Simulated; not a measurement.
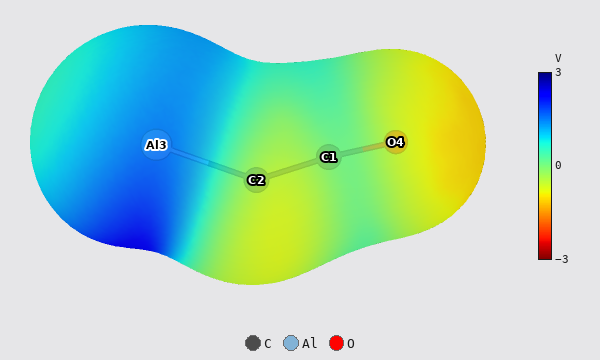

*C2AlO (SMILES O=C=[C][Al]) (doublet). The molecular electrostatic potential painted on the density surface at 0.002 e/bohr³, seen at a tilt; the colour scale runs from red (negative) to blue (positive).*

Geometry: BLYP-D3(BJ)/def2-SVP.

The calculation used an electronic-structure code, isolated molecule in a Gaussian basis; Kohn-Sham density functional theory, functional PBE0.

```xyz
4

C    -0.2763   -3.1651    0.5507
C     0.8583   -3.8182    0.6731
Al    2.4019   -3.9049    1.7198
O    -1.3243   -2.6362    0.3559
```

### Where is the surface potential most negative and most positive?

The most negative region (about −1.1 V) lies over O4, the most positive (about +2.4 V) over Al3. O4 is a likely acceptor of a hydrogen bond.

Timing: the run behind this (4 atoms in its input) took 23 s of wall time on one thread of Arm Neoverse V1. The host was shared, and the program was a development build.
